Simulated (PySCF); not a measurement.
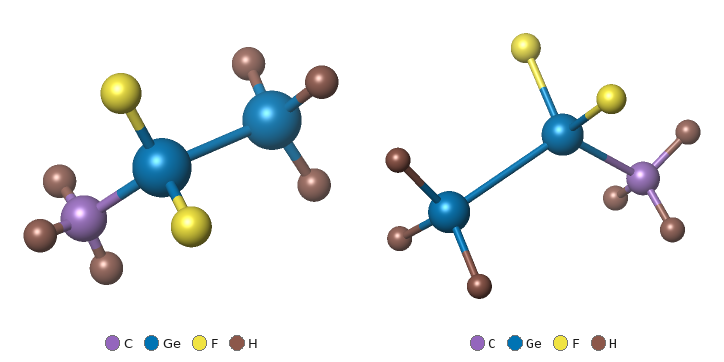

Both panels show the same species.

The computed structure is the end point of a PBE0-D3(BJ)/def2-SVP optimisation. No frequency run is at hand to confirm it as a minimum.

What does the picture show?

It has 11 atoms: 1 carbon, 6 hydrogen, 2 fluorine and 2 germanium (CH6F2Ge2). Its SMILES string is `[CH3][Ge]([F])([F])[GeH3]`. Coordination: 1 C tetrahedral; 2 Ge tetrahedral.

Time and hardware: the PBE0-D3(BJ)/def2-SVP geometry optimisation behind this (11 atoms in its input) took 2.7 min on one thread of Arm Neoverse V2, with a peak memory of 0.53 GiB. The host was shared with other jobs.
